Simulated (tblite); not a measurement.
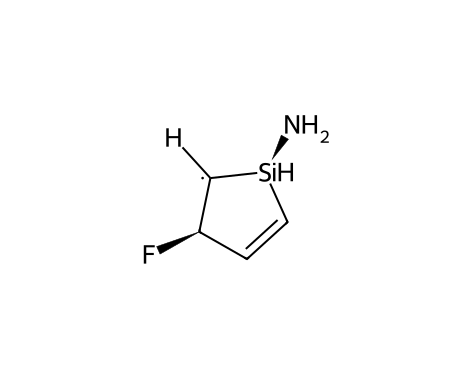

Figure made from data computed with tblite.

Skeletal drawing of a molecule. The species is neutral and a spin doublet.

Question: Give its SMILES.

Answer: N[Si@@H]1[CH][C@H](F)C=C1

Question: Give the formula, hydrogens included.

Answer: C4H7FNSi.

Question: An optimisation with GFN2-xTB gave a structure of which point group?

Answer: C1.

The GFN2-xTB harmonic vibrations run behind this (14 atoms in its input) needed 0.26 s on one thread of AMD EPYC 9B45, with a peak memory of 0.18 GiB. The host was shared with other jobs.
